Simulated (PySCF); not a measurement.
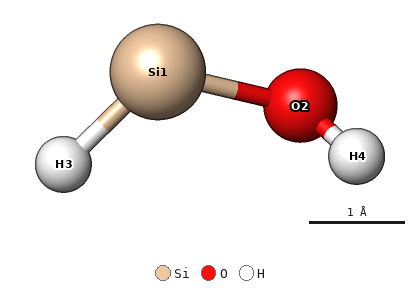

*The input geometry (ball-and-stick view, seen at a tilt; atoms are numbered from 1 in the order of the input).*

# Geometry relaxation of SiH$_{2}$O

System: SiH$_{2}$O, multiplicity 3, SMILES O[SiH].
Method: PBE0-D3(BJ)/def2-SVP geometry optimisation, gas phase (PySCF 2.14.0).

## The input
```
{"job": {"xc": "PBE0", "basis": "def2-SVP", "d3": "d3bj", "grid": 2, "kind": "geom", "shake": 0.01}, "charge": 0, "multiplicity": 3}
Si     0.668251     0.580642    -0.006871
O     -0.865644     0.073967     0.369971
H      1.651305    -0.419798    -0.078088
H     -1.426150    -0.264956    -0.295165
```

The first line tells a small driver script what to run in PySCF; the rest is the geometry in Å.

Launch command:
```bash
OMP_NUM_THREADS=1 python <driver script> task.json out
```

## The program's output
```
step   0  E = -365.48092841  max force = 0.029443
step   1  E = -365.48595447  max force = 0.006211
step   2  E = -365.48615068  max force = 0.001230
step   3  E = -365.48616346  max force = 0.000226
optimisation converged
```

## Trajectory as extended XYZ (Å, eV, eV/Å), 4 frames, from step=0 to step=3
```
4
Properties=species:S:1:pos:R:3:forces:R:3 step=0 energy=-9945.24263
Si    0.6683    0.5806   -0.0069   -1.2256   1.4469  -0.1250
O    -0.8656    0.0740    0.3700    0.6570   0.4536   1.5021
H     1.6513   -0.4198   -0.0781    1.5140  -1.4088  -0.0545
H    -1.4262   -0.2650   -0.2952   -0.9454  -0.4917  -1.3225
4
Properties=species:S:1:pos:R:3:forces:R:3 step=1 energy=-9945.37939
Si    0.6624    0.5553   -0.0390   -0.3194   0.2762  -0.0304
O    -0.8752    0.0641    0.4083   -0.0524  -0.0526  -0.0361
H     1.7250   -0.4766   -0.0579    0.2934  -0.2800   0.0108
H    -1.4623   -0.1826   -0.3174    0.0783   0.0564   0.0558
4
Properties=species:S:1:pos:R:3:forces:R:3 step=2 energy=-9945.38473
Si    0.6547    0.5564   -0.0453   -0.0507   0.0632  -0.0204
O    -0.8773    0.0569    0.4101   -0.0122  -0.0220   0.0158
H     1.7398   -0.4797   -0.0542    0.0534  -0.0556   0.0074
H    -1.4672   -0.1732   -0.3165    0.0095   0.0143  -0.0028
4
Properties=species:S:1:pos:R:3:forces:R:3 step=3 energy=-9945.38508
Si    0.6524    0.5565   -0.0491    0.0095   0.0052  -0.0091
O    -0.8768    0.0523    0.4113   -0.0055  -0.0085   0.0116
H     1.7437   -0.4801   -0.0523   -0.0026   0.0000   0.0024
H    -1.4693   -0.1684   -0.3159   -0.0014   0.0033  -0.0050
```

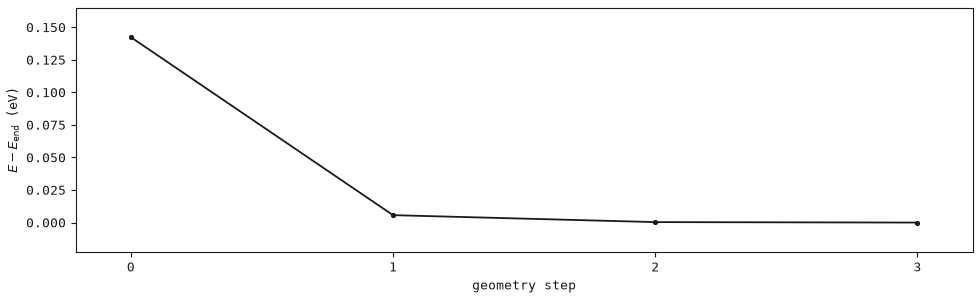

*Progress of the relaxation, step by step (steps are counted from 0).*

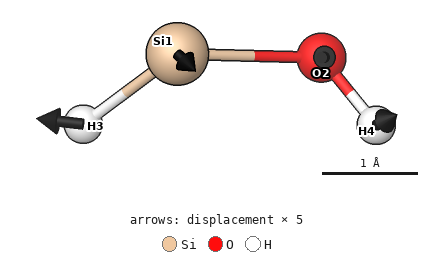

*The starting structure with the displacements as black arrows, magnified 5 times (ball-and-stick view, seen at a tilt). The two geometries are laid on each other by the best rigid fit.*

The largest move after the best rigid fit is that of H3, 0.10 Å. Largest moves by element: H 0.10 Å, Si 0.06 Å, O 0.06 Å. Among the contacts that change: Si1–H3 1.404 → 1.505 Å, O2–H4 0.934 → 0.964 Å, Si1–O2 1.659 → 1.675 Å. Among the angles that change: Si1–O2–H4 120.3° → 115.0°. Over 3 geometry steps the energy falls by 0.142 eV. Largest force component: 1.5 eV/Å at the start, 0.012 eV/Å at the end. (Atoms are counted from 1 in the order of the input.)

## Key numbers

- outcome: converged
- total energy: −365.486163 hartree
- ⟨S²⟩: 2.002
- dipole moment: 1.40 D
- point group: C1
- hardware: 1 CPU thread, shared host
- wall time: 4.2 s
- peak memory: 0.27 GiB

Hardware used: one thread of Arm Neoverse V2. The machine was shared with other jobs.
